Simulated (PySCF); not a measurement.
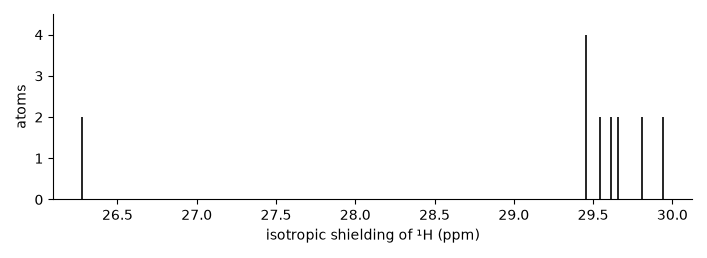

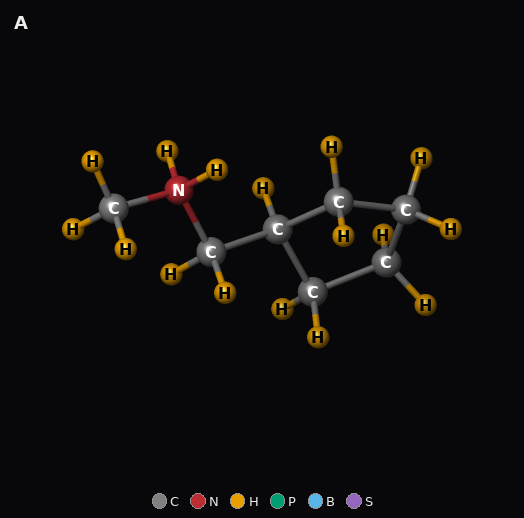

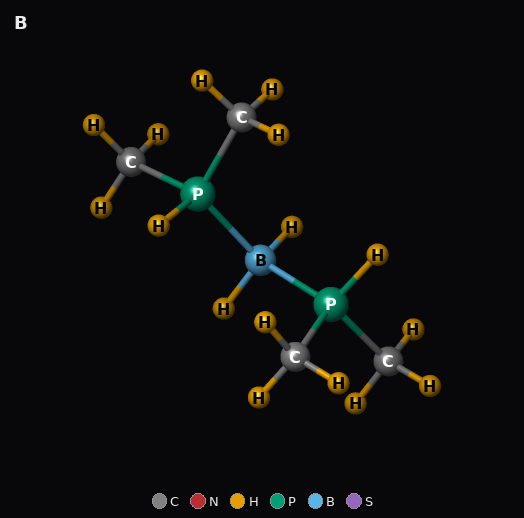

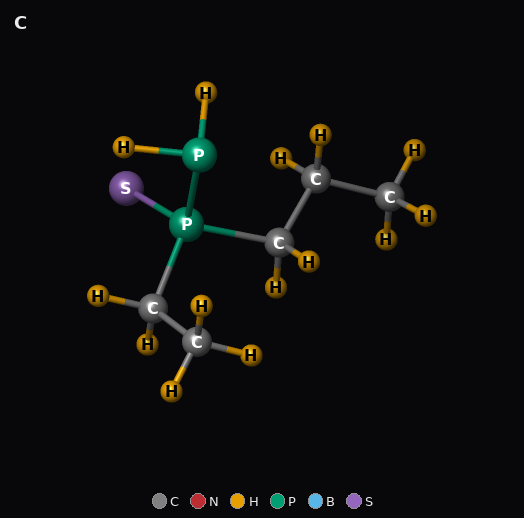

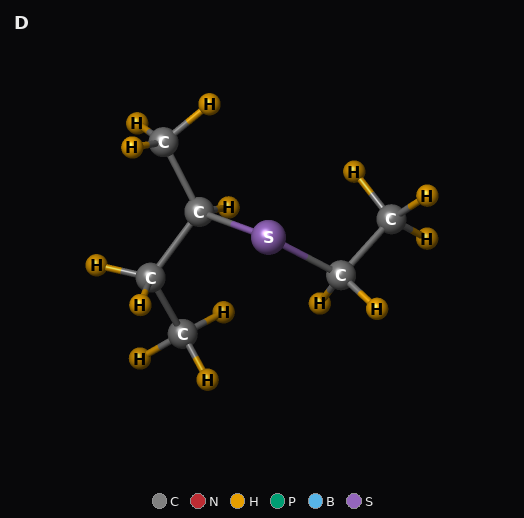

The sticks are computed shieldings of one of the molecules, for one fixed geometry (PBE0-D3(BJ)/def2-SVP) with near-equal lines merged to their mean. Low shielding means a high chemical shift. Method: GIAO PBE0/pcSseg-1 NMR shielding, non-relativistic, gas phase (PySCF 2.14.0).

> Match the spectrum to a structure.

B, `C[PH+](C)[BH2-][PH+](C)C`. Its 16 H atoms give lines at 26.28 (2 atoms), 29.46 (4 atoms), 29.55 (2 atoms), 29.61 (2 atoms), 29.66 (2 atoms), 29.81 (2 atoms), 29.94 (2 atoms) ppm.

Time and hardware: 4 timed runs behind this (PBE0/pcSseg-1 NMR shielding; inputs of 21 to 24 atoms) took 25 to 69 s of wall time each, on one thread of various AMD EPYC, Arm Neoverse and Intel Xeon processors. The hosts were shared, so the times are rough.
